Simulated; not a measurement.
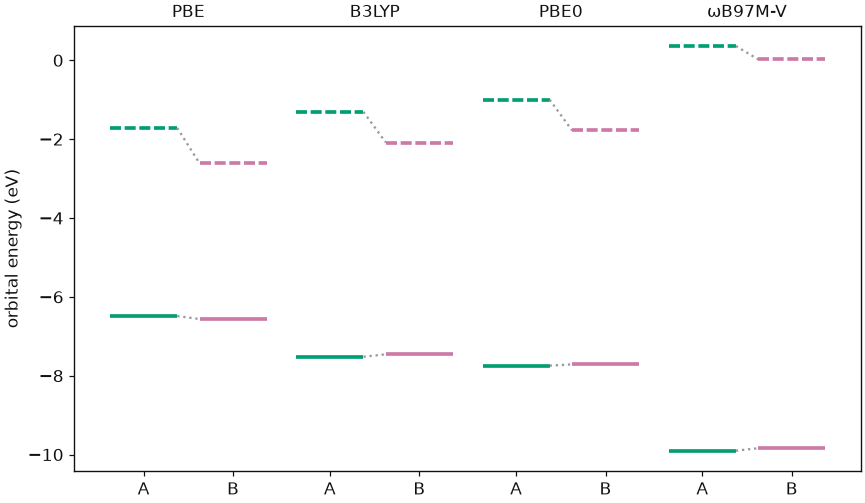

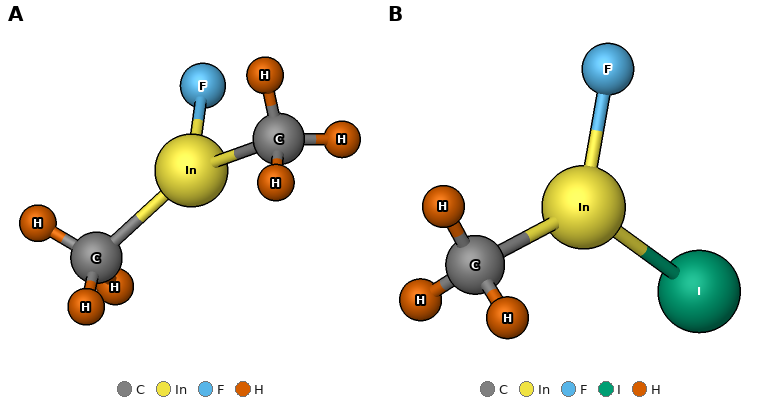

One change: A, C₂H₆FIn (SMILES [CH3][In]([CH3])[F]), becomes B, CH₃FIIn (SMILES [CH3][In]([F])[I]). CH₃ on In is replaced by I. HOMO (solid) and LUMO (dashed) computed in def2-TZVPP at PBE0-D4/def2-TZVP geometries, both minima by their frequencies, gas phase. Empty levels above zero depend strongly on the basis.

> What does the change do to HOMO and LUMO?

PBE: the HOMO falls by 0.08 eV, the LUMO falls by 0.90 eV, and the separation goes from 4.77 to 3.95 eV. B3LYP: the HOMO rises by 0.06 eV, the LUMO falls by 0.78 eV, and the separation goes from 6.21 to 5.37 eV. PBE0: the HOMO rises by 0.03 eV, the LUMO falls by 0.78 eV, and the separation goes from 6.75 to 5.93 eV. ωB97M-V: the HOMO rises by 0.06 eV, the LUMO falls by 0.34 eV, and the separation goes from 10.26 to 9.86 eV.

> Do the functionals agree on the effect?

They agree on the larger shifts, and differ in sign only where the shift is under 0.1 eV; the HOMO shift lies between −0.08 and 0.06 eV and the LUMO shift between −0.90 and −0.34 eV, while the separations themselves differ by up to 5.9 eV between functionals.

Known limits of this run: core potentials past krypton; spin-orbit coupling is left out, and with In and I it can shift these values.
